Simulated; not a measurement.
A series of calculations on CH$_{8}$ClPSi$_{2}$

Part 1: Relaxation

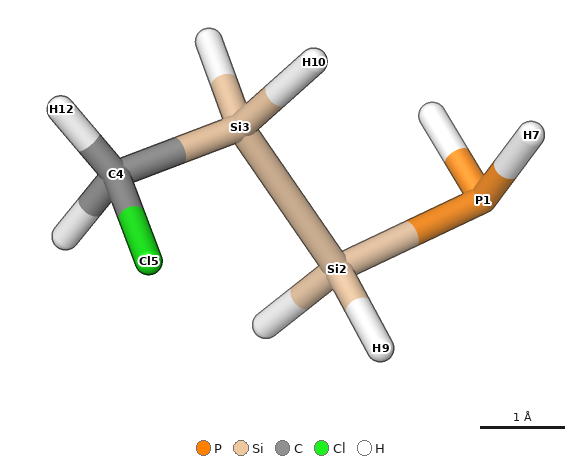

This is the input geometry for a relaxation of CH8ClPSi2. The picture is a stick view, seen at a tilt.

The run was meant to prepare an end point of a later path (inversion) calculation, from a guessed geometry; whether the relaxed structure still is that end point isn't judged here.

Method: RKS PBE-D4/cc-pVDZ.

Input
```yaml
crystal:
  periodic: [false, false, false]
  atoms:
    - { symbol: P, position_ang: [-0.5646, 2.485, 1.6294] }
    - { symbol: Si, position_ang: [-0.9981, 0.9679, 0.0767] }
    - { symbol: Si, position_ang: [0.665, -0.5878, 0.0277] }
    - { symbol: C, position_ang: [0.358, -1.9171, -1.1504] }
    - { symbol: Cl, position_ang: [0.3652, -1.3246, -2.8323] }
    - { symbol: H, position_ang: [-0.2579, 1.6801, 2.6769] }
    - { symbol: H, position_ang: [0.7451, 2.8366, 1.2532] }
    - { symbol: H, position_ang: [-2.2417, 0.3239, 0.4101] }
    - { symbol: H, position_ang: [-1.1281, 1.6684, -1.1929] }
    - { symbol: H, position_ang: [2.0072, 0.0548, -0.2509] }
    - { symbol: H, position_ang: [0.8263, -1.1655, 1.4301] }
    - { symbol: H, position_ang: [1.0124, -2.7492, -1.0587] }
    - { symbol: H, position_ang: [-0.7683, -2.3071, -1.0041] }
basis:
  gaussian: { orbitals: cc-pVDZ }
hamiltonian:
  xc: pbe
  dispersion: d4
relax:
  f_tol: 0.015
  max_steps: 40
```

Command:
```bash
dft run input.yaml --threads 2 --pin off --max-ram 3072MiB --backend cpu --events-out ev --progress --plain --runs-dir out
```

Where does the relaxation end?

The atom that moves furthest after the best rigid fit is H13 (0.32 Å). By element the largest moves are H 0.32 Å, Cl 0.26 Å, P 0.18 Å, C 0.10 Å, Si 0.09 Å. Among the contacts that change: Si3–C4 1.803 → 1.919 Å, C4–H13 1.201 → 1.108 Å, P1–H6 1.356 → 1.447 Å, P1–Si2 2.214 → 2.298 Å. Bond angles that change, for instance: Si2–P1–H6 100.3° → 93.4°, H6–P1–H7 98.3° → 92.4°, H10–Si3–H11 103.7° → 108.4°. The energy falls by 60.3 kJ/mol in 7 geometry steps. The largest force component goes from 3.7 to 0.0082 eV/Å.

Step by step:

```csv
step,"E − E(0), kJ/mol","largest force component, eV/Å"
0,0.00,3.7168
1,-48.70,1.4004
2,-56.19,0.4142
3,-59.61,0.0897
4,-59.65,0.1516
5,-60.27,0.0261
6,-60.31,0.0101
7,-60.32,0.0082
```

Final geometry:

```xyz
13

P    -0.6290    2.6457    1.6909
Si   -0.9791    1.0551    0.0700
Si    0.6972   -0.5966    0.0772
C     0.3347   -2.0141   -1.1649
Cl    0.1033   -1.3276   -2.8307
H    -0.3035    1.6654    2.7050
H     0.7609    2.8194    1.3253
H    -2.3302    0.4292    0.3328
H    -1.0372    1.7732   -1.2559
H     2.0293    0.0238   -0.2710
H     0.7992   -1.2061    1.4607
H     1.1681   -2.7421   -1.2212
H    -0.5932   -2.5598   -0.9033
```

The end point in the same view:

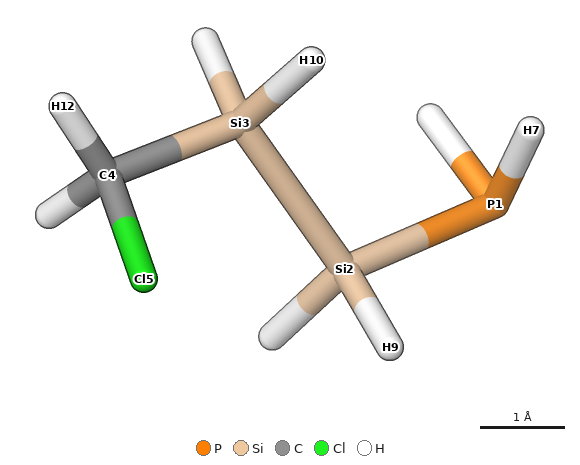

Part 2: Relaxation

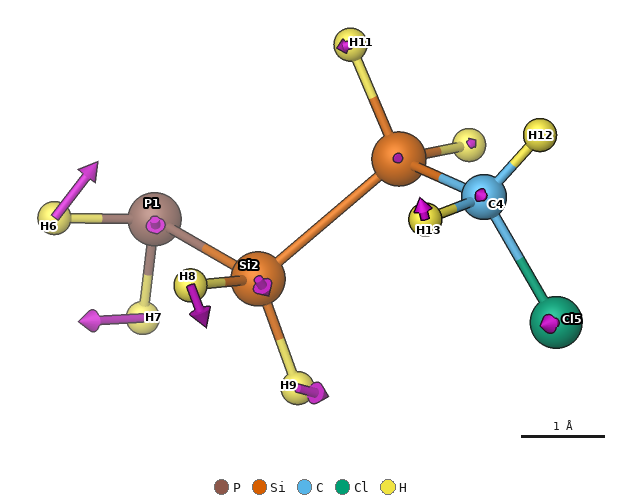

This is a relaxation of CH8ClPSi2. The starting structure is drawn; purple arrows show the displacements, at their true length. The two geometries are superimposed by the best rigid fit.

A ball-and-stick model, seen from a free direction.

The run was meant to prepare an end point of a later path (inversion) calculation, from a guessed geometry; whether the relaxed structure still is that end point isn't judged here.

Method: RKS PBE-D4/cc-pVDZ. Settings: no spin polarisation; force threshold 0.015 eV/Å; at most 40 steps.

Q: Atoms of which element are displaced furthest, and by how much?

A: Hydrogen: up to 1.04 Å, against 0.34 Å for silicon.

Q: Describe the change and its energy.

A: After 15 accepted moves (16 points after the start) the energy has fallen by 16.4 kcal/mol. Largest force component: 3.8 eV/Å at the start, 0.011 eV/Å at the end. The line search rejected the trial step at point 5 of the run, counted from 0. The atom that moves furthest after the best rigid fit is an H atom (1.04 Å). Largest moves by element: H 1.04 Å, Si 0.34 Å, Cl 0.32 Å, P 0.31 Å, C 0.17 Å. Near-neighbour distances that change, for instance: C–Si 1.803 → 1.919 Å, C–H 1.201 → 1.108 Å, H–P 1.356 → 1.447 Å, P–Si 2.214 → 2.297 Å. Bond angles that change, for instance: Si–P–H 100.3° → 92.8°, Si–P–H 99.6° → 93.5°, H–P–H 98.3° → 92.6°. Among other motions, groups turn about P–Si by about 60°. The run took 61 s on 2 threads of Arm Neoverse V2 (shared host), peak memory 0.2 GiB.

Part 3: Path

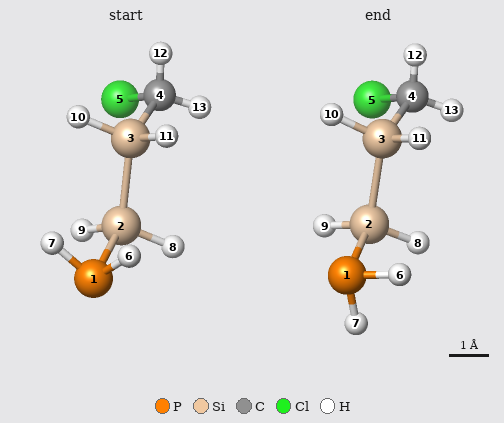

The two relaxed end points of a path for CH8ClPSi2. A ball-and-stick model, seen from a free direction.

Computed with RKS PBE-D4/cc-pVDZ.

Input
```yaml
crystal:
  periodic: [false, false, false]
  atoms:
    - { symbol: P, position_ang: [-0.627703, 2.645266, 1.691998] }
    - { symbol: Si, position_ang: [-0.979018, 1.055021, 0.071003] }
    - { symbol: Si, position_ang: [0.697238, -0.596653, 0.076515] }
    - { symbol: C, position_ang: [0.33377, -2.013838, -1.165581] }
    - { symbol: Cl, position_ang: [0.101013, -1.326999, -2.831041] }
    - { symbol: H, position_ang: [-0.301384, 1.664829, 2.705624] }
    - { symbol: H, position_ang: [0.761905, 2.819067, 1.325291] }
    - { symbol: H, position_ang: [-2.329957, 0.429061, 0.334791] }
    - { symbol: H, position_ang: [-1.038201, 1.773476, -1.254707] }
    - { symbol: H, position_ang: [2.029063, 0.023944, -0.272656] }
    - { symbol: H, position_ang: [0.800423, -1.206376, 1.459791] }
    - { symbol: H, position_ang: [1.16718, -2.741789, -1.222779] }
    - { symbol: H, position_ang: [-0.593829, -2.559608, -0.903449] }
basis:
  gaussian: { orbitals: cc-pVDZ }
hamiltonian:
  xc: pbe
  dispersion: d4
neb:
  order_check: false
  images: 5
  f_tol: 0.05
  max_iterations: 60
  initial_path: idpp
  final_atoms:
    - { symbol: P, position_ang: [0.09806507, 2.56325111, 1.68865955] }
    - { symbol: Si, position_ang: [-0.59588501, 1.11947071, 0.04247609] }
    - { symbol: Si, position_ang: [0.90484879, -0.6964007, -0.01445559] }
    - { symbol: C, position_ang: [0.22335161, -2.0853751, -1.14925706] }
    - { symbol: Cl, position_ang: [-0.14255936, -1.40974017, -2.79482079] }
    - { symbol: H, position_ang: [-0.33181724, 1.67507102, 2.74698796] }
    - { symbol: H, position_ang: [-1.15262971, 3.29138617, 1.70163161] }
    - { symbol: H, position_ang: [-2.00138976, 0.59986945, 0.2541681] }
    - { symbol: H, position_ang: [-0.55151707, 1.86982354, -1.26577668] }
    - { symbol: H, position_ang: [2.25538886, -0.26324457, -0.52939891] }
    - { symbol: H, position_ang: [1.08203852, -1.28063705, 1.37230404] }
    - { symbol: H, position_ang: [0.9520447, -2.90841709, -1.28569277] }
    - { symbol: H, position_ang: [-0.71943942, -2.50965632, -0.75202555] }
```

Run as
```bash
dft run input.yaml --threads 2 --pin off --max-ram 3072MiB --backend cpu --events-out ev --progress --plain --runs-dir out
```

**What barrier does the band find between them, and by what path?**

The energy climbs by 104.3 kJ/mol to image 3 and then falls by 102.4 kJ/mol, so the end point sits at +1.9 kJ/mol. The motion is an umbrella inversion at P1. No bond forms or breaks between the ends. Among the angles between lasting bonds that change up to the highest image: Si2–P1–H7 92.9° → 126.2°, Si2–P1–H6 93.4° → 121.6°. The band converged in 22 iterations, with a climbing image at the top. At the top, the vibrational analysis gives one imaginary mode (707i cm⁻¹), as a transition state must have.

Energies of the converged images:

| image | path (Å) | E (kJ/mol) |
| --- | --- | --- |
| 0 | 0.00 | 0.0 |
| 1 | 0.98 | 2.5 |
| 2 | 1.95 | 6.4 |
| 3 | 2.93 | 104.3 |
| 4 | 3.46 | 36.5 |
| 5 | 3.99 | 4.8 |
| 6 | 4.52 | 1.9 |

The geometry at the top of the path:

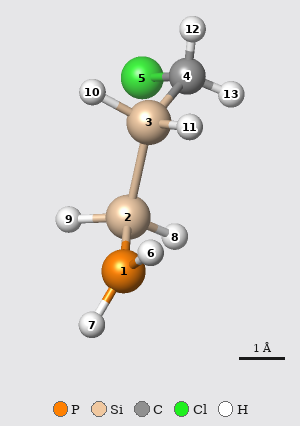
